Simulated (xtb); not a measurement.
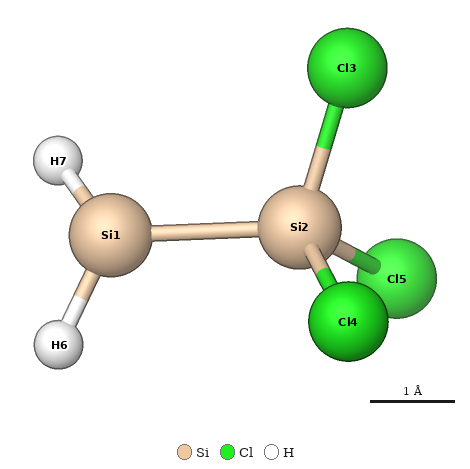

Fig. 1: The structure (ball-and-stick view, seen at a tilt; atoms are numbered from 1 in the order of the input). Bond lengths as drawn: Cl–Si 2.04 to 2.05 Å, H–Si 1.46 Å and Si–Si 2.28 Å.

# Md calculation of Si$_{2}$H$_{2}$Cl$_{3}$ (charge −1)

Si$_{2}$H$_{2}$Cl$_{3}$, charge −1, set up with GFN2-xTB (xtb 6.7.1).

The dynamics carries a metadynamics bias. The geometry was optimised with GFN2-xTB.

Input (mol.json):
```
{"schema_name": "qcschema_molecule", "schema_version": 2, "symbols": ["Si", "Si", "Cl", "Cl", "Cl", "H", "H"], "geometry": [-1.47364623, 1.9761244, 1.1364246, 0.75222438, -1.36734913, -0.4416101, 3.06740345, -2.78676022, 2.29252125, -1.68200743, -4.1799986, -1.44851287, 3.02318385, -0.82930631, -3.52460378, -3.51560869, 3.01845954, -0.40511949, -0.05610597, 4.04049902, 2.30436983], "molecular_charge": -1, "molecular_multiplicity": 1}
```

File detailed.inp:
```
$md
   temp=500
   time=0.3
   step=2
   dump=30
   hmass=4
   shake=0
$metadyn
   kpush=0.014
   alp=1.0
$wall
   potential=logfermi
   sphere: 7.2, all
$end
```

Hardware: 1 thread of Arm Neoverse V1, 24 GiB of memory available, shared host.

Command:
```bash
xtb mol.json --metadyn 100 -I detailed.inp --gfn 2 > xtb.out
```

The program's output:
```
* xtb version 6.7.1
########################################################################
[ERROR] Program stopped due to fatal error
-2- reading geometry input 'mol.json' failed
-1- JSON support not enabled
########################################################################
```

Standard error:
```
ERROR STOP
Error termination. Backtrace:
abnormal termination of xtb
```

Outcome:

```json
{"quantity": "outcome", "value": "refused by the program"}
```

The program refused the input.

The xtb run behind this (7 atoms in its input) lasted 0.02 s of wall time on one thread of Arm Neoverse V1. The machine was shared with other jobs.
